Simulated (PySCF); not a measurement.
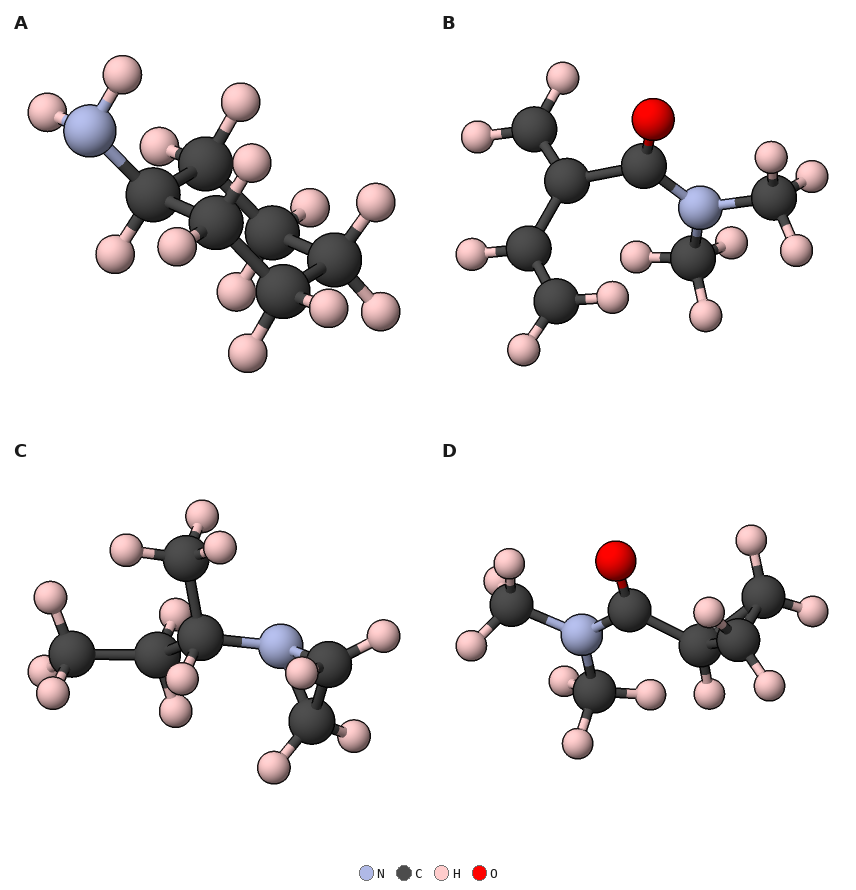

(Drawn from a calculation with PySCF.)

```xyz
20
charge 0, multiplicity 1
N     2.2536   -0.4277    0.1341
C     0.8389   -0.1551    0.3091
C     0.0161   -1.2673   -0.3344
C    -1.4829   -1.0553   -0.1559
C    -1.9234    0.3095   -0.6750
C    -1.1181    1.4314   -0.0280
C     0.3800    1.2118   -0.2108
H     2.4842   -0.4032   -0.8594
H     2.8094    0.3081    0.5671
H     0.6353   -0.1834    1.3973
H     0.2552   -1.2957   -1.4151
H     0.3380   -2.2351    0.0802
H    -2.0436   -1.8591   -0.6596
H    -1.7332   -1.1317    0.9178
H    -1.7779    0.3450   -1.7701
H    -3.0013    0.4588   -0.5008
H    -1.4169    2.4098   -0.4378
H    -1.3494    1.4664    1.0523
H     0.6351    1.2735   -1.2860
H     0.9542    2.0096    0.2914
```

### Which picture belongs to the input above?

A. The file holds C6H13N, `NC1CCCCC1`.

Cost: 4 timed runs behind this (inputs of 19 to 20 atoms) took 35 s to 2.6 min of wall time each, on one thread (processor not recorded).
